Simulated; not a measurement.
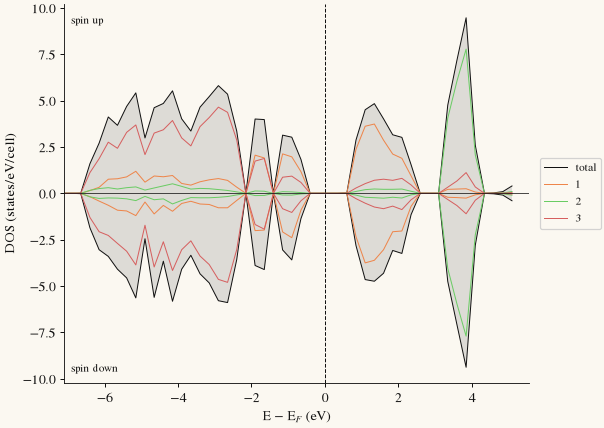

Density of states. Energies are counted from the Fermi level. The partial curves are projected on Löwdin-orthogonalised atomic shells. Spin-down states are drawn negative.

The material is ScMnO₃, space group R3c (No. 161), 10 atoms in the cell, a structure borrowed from another compound.

Method: DFT with LDA, PAW plane waves, Ueff = 3.49 eV on Mn d, spin-polarised, 4×4×4 k mesh, 420 eV cutoff.

**Assign each number in the legend. The candidates: Mn 3d, O 2p, Sc 3d.**

1 is Mn 3d; 2 is Sc 3d; 3 is O 2p.

**Metal or insulator, going by the density of states?**

There is a gap; over the k points computed it is 1.31 eV.

The run kept no symmetry, so the electronic state (orbital or magnetic order) can be less symmetric than the lattice. The structure was built from a prototype or by substitution, so it need not be a known phase. The atoms aren't at rest in this cell (largest force 1.1 eV/Å), so the relaxed material can differ. The cell is at −19 GPa in this functional.

Time and hardware: the run behind this (10 atoms in its input) took 63 s of wall time on 2 threads (processor not recorded). The program was a development build.
